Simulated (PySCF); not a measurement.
# Frequency calculation of H2O2

The run: frequency calculation of H2O2. Method and program: RKS PBE0-D4/def2-TZVP, density fitting (PySCF 2.14.0).

The geometry comes from this level: PBE0-D4/def2-TZVP.

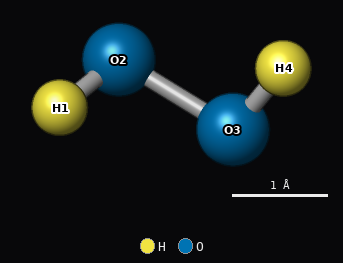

**Figure 1.** The structure as given in the input (ball-and-stick view, seen on its broad side; atoms are numbered from 1 in the order of the input). Bond lengths as drawn: H–O 0.96 Å and O–O 1.43 Å.

## The input
```python
import json, numpy as np
from pyscf import gto, scf, dft, mp, cc
EV, BOHR = 27.211386245988, 0.529177210903
mol = gto.M(atom="""
H 0.893478 1.041293 0.957159
O 0.727296 1.945110 0.663636
O 0.031123 1.712254 -0.558398
H 0.664518 2.054880 -1.200481
""", basis="def2-tzvp", charge=0, spin=0, max_memory=8670, verbose=0)
def mean_field(mol, dm=None):
    mf = dft.RKS(mol, xc="pbe0").density_fit()
    mf.conv_tol = 1e-9; mf.grids.level = 4
    mf.kernel(dm0=dm)
    if not mf.converged: mf = mf.newton().run(mf.mo_coeff, mf.mo_occ)
    assert mf.converged
    return mf
def d4(mol):
    from pyscf.dispersion.dftd4 import DFTD4Dispersion
    real = gto.M(atom=[(mol.atom_pure_symbol(i), mol.atom_coord(i)) for i in range(4)], unit='B', charge=mol.charge, spin=None, basis='def2-svp', verbose=0)
    r = DFTD4Dispersion(real, xc="pbe0", atm=True).get_dispersion(grad=True); return r["energy"], r["gradient"]
def energy_and_gradient(mol, dm=None):
    mf = mean_field(mol, dm); e, g = d4(mol)
    return mf, (mf.e_tot + e) * EV, (mf.nuc_grad_method().kernel()[:4] + g) * EV / BOHR
out = {}
from pyscf.hessian import thermo
mf = mean_field(mol); n = mol.natm; h = mf.Hessian().kernel(); x0 = mol.atom_coords()
for i in range(n):
    for a in range(3):
        g = []
        for s in (1, -1):
            x = x0.copy(); x[i, a] += s * 0.005; g.append(d4(mol.set_geom_(x, unit='B', inplace=False))[1])
        h[i, :, a, :] += (g[0] - g[1]) / 0.01
for i in range(n): h[i, i] -= h[i].sum(0)  # translational sum rule: the analytic Hessian lacks the grid's response
w = thermo.harmonic_analysis(mol, h, imaginary_freq=False)['freq_wavenumber']; r = w[w > 0] * 1.239842e-4; T = [298.15, 498.15, 698.15, 898.15]
print("Vibrations: " + " ".join(f"{a:.2f}" for a in w) + f" cm⁻¹, zero-point energy {r.sum() / 2:.6f} eV")
A = [r.sum() / 2 + 8.617333e-5 * t * np.log(1 - np.exp(-r / 8.617333e-5 / t)).sum() for t in T]
out.update(energy=(mf.e_tot + d4(mol)[0]) * EV, converged=True, hessian=(h.transpose(0, 2, 1, 3).reshape(3 * n, -1) * EV / BOHR**2).round(5).tolist(), temperatures=T, free_energy=A)
out['s2'] = mf.spin_square()[0]; out['nelec'] = mol.nelec
print(f"Total energy {out['energy']:.6f} eV, <S^2> {out['s2']:.4f}")
json.dump(out, open("out.json", "w"), default=float)
```

Machine: 4 threads of Arm Neoverse V2, 23 GiB of memory available, shared host.

Command:
```bash
OMP_NUM_THREADS=4 python run.py
```

## What the program printed
```
Vibrations: 392.65 1007.64 1345.63 1464.24 3806.75 3808.22 cm⁻¹, zero-point energy 0.733065 eV
Total energy -4121.311383 eV, <S^2> 0.0000
```

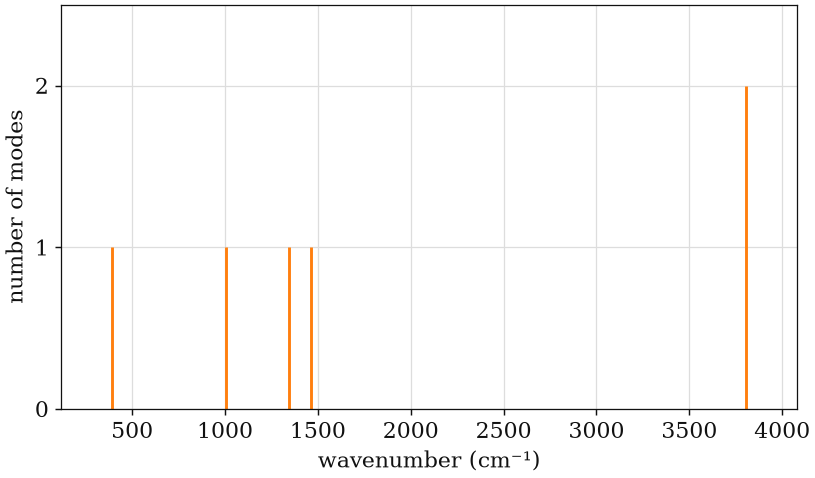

**Figure 2.** Harmonic vibrational wavenumbers from the force constants; neighbouring modes closer than 16 cm⁻¹ are counted in one stick. 6 modes from 393 to 3808 cm⁻¹, none imaginary.

## Summary

```csv
quantity,value
outcome,converged
total energy,−4121.3114 eV
wall time,12 s (CPU time 42 s)
peak memory,1 GiB
```
